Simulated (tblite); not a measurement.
Run report: C₄H₉NOSi₂ (charge +1), frequency calculation

The run: frequency calculation of C₄H₉NOSi₂, charge +1, multiplicity 2. Method and program: GFN2-xTB harmonic vibrations, gas phase (tblite 0.8.0).

It belongs to a series of runs on one base structure; here: electron removed.

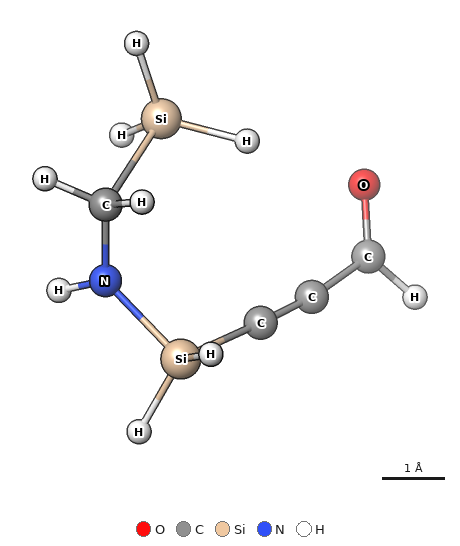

Fig. 1: The structure as given in the input (ball-and-stick view, seen at a tilt).

## Input
```
{"job": {"kind": "ir", "xc": "GFN2-xTB", "basis": "xTB"}, "charge": 1, "multiplicity": 2}
O      2.127377     2.651562     1.318333
C      2.818179     1.737414     0.963673
C      2.262714     0.525038     0.425363
C      1.663998    -0.436219    -0.001250
Si     0.691803    -1.884278    -0.644139
N     -0.863866    -1.120305    -1.069468
C     -1.885832    -0.757070    -0.233764
Si    -1.662192     1.198425     0.446117
H      3.919122     1.746364     1.020417
H      0.394854    -2.806797     0.443274
H      1.195590    -2.369016    -1.918187
H     -0.993126    -0.832103    -2.030148
H     -2.858081    -0.720193    -0.717987
H     -1.899186    -1.337314     0.683105
H     -1.384385     1.912176    -0.796531
H     -2.983597     1.422686     1.022592
H     -0.550371     1.081658     1.377613
```

The first line tells a small driver script what to run in tblite; the rest is the geometry in Å.

Command:
```bash
OMP_NUM_THREADS=1 python <driver script> task.json out
```

## The program's output
```
mode    cm-1     km/mol
  1     -21.7      1.19
  2      30.1      0.19
  3      57.7      8.67
  4      74.2      2.29
  5     134.9      5.41
  6     139.4      4.16
  7     166.1      8.55
  8     225.3      3.81
  9     267.7     14.24
 10     286.2      1.72
 11     310.3     13.95
 12     415.9     90.91
 13     451.2     14.54
 14     476.5     28.45
 15     488.5     94.51
 16     490.3      0.45
 17     527.0     90.17
 18     557.2     33.78
 19     644.0     39.47
 20     662.2     37.00
 21     680.6     80.48
 22     709.4    121.33
 23     711.9    173.42
 24     720.8    135.28
 25     743.9    169.02
 26     793.8     60.57
 27     895.2      0.76
 28    1017.7     42.17
 29    1095.5    307.99
 30    1115.0     21.28
 31    1261.5    145.24
 32    1303.2     13.55
 33    1333.0     52.31
 34    1427.7     22.05
 35    1734.8    272.63
 36    2251.2     17.45
 37    2315.9     21.19
 38    2321.3     75.52
 39    2329.9    205.62
 40    2354.8    167.29
 41    2365.9    187.68
 42    2825.2      8.28
 43    2989.4     15.91
 44    3028.6      6.02
 45    3411.7     48.79
```

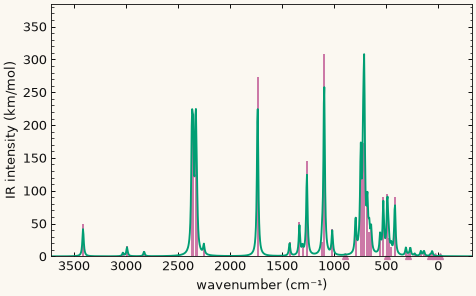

Fig. 2: Harmonic infrared spectrum, unscaled: sticks (degenerate modes added up, dark ones marked on the axis) with a Lorentzian envelope of 16 cm⁻¹ full width, scaled to the tallest stick; imaginary modes are drawn at negative wavenumbers. 45 modes from 22i to 3412 cm⁻¹, 1 imaginary beyond 8i (22i cm⁻¹): not a clean minimum; so soft a mode can be a shallow saddle, an incomplete relaxation or noise of the force constants. The strongest line is at 1096 cm⁻¹ (308 km/mol).

## Key numbers

| quantity | value |
| --- | --- |
| outcome | converged |
| total energy | −627.7074 eV |
| zero-point energy | 68.8230 kcal/mol |
| hardware | 1 CPU thread, shared host |
| wall time | 0.6 s |
| peak memory | 0.18 GiB |

Hardware: one thread of Arm Neoverse V2. The machine was shared with other jobs.
